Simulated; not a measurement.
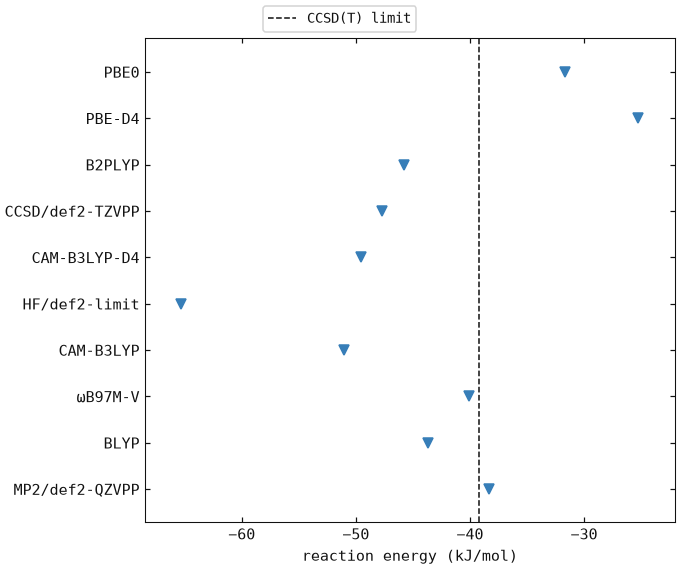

Electronic reaction energy of AlSiH₅S ([AlH2][S][SiH3]) + GaH₃O ([OH][GaH2]) → GaSiH₅O ([SiH3][O][GaH2]) + AlH₃S ([AlH2][SH]) (SMILES in brackets) at several levels (functionals in def2-TZVPP unless a basis is named), isolated molecules at PBE0-D4 triple-zeta geometries, minima by their frequencies, no zero-point or thermal terms. The line is frozen-core CCSD(T) at the basis limit (MP2 extrapolated from triple and quadruple zeta, plus CCSD(T) less MP2 in a smaller set). B2PLYP holds a correlation term that converges slowly with the basis, so part of the distance to the limit is basis error. No dispersion term is added to PBE0, B2PLYP, CAM-B3LYP and BLYP. The distance of CCSD/def2-TZVPP and MP2/def2-QZVPP to the limit includes basis error. The limit lies 4.7 kJ/mol from CCSD(T)/def2-TZVPP, so the line itself is uncertain by a part of that.

### What range do the values span, the line included?

From −65.3 kJ/mol (HF/def2-limit) to −25.2 kJ/mol (PBE-D4).

### Give the values.

```csv
level,kJ/mol,less CCSD(T) limit
PBE0,−31.7,7.5
PBE-D4,−25.2,13.9
B2PLYP,−45.8,−6.6
CCSD/def2-TZVPP,−47.7,−8.5
CAM-B3LYP-D4,−49.6,−10.4
HF/def2-limit,−65.3,−26.1
CAM-B3LYP,−51.0,−11.8
ωB97M-V,−40.1,−0.9
BLYP,−43.7,−4.5
MP2/def2-QZVPP,−38.4,0.8
CCSD(T) limit,−39.2,0.0
```

Known limits of this run: no scalar relativity up to krypton; outer-core shells are correlated without core-valence functions, which makes the correlated values less sure.
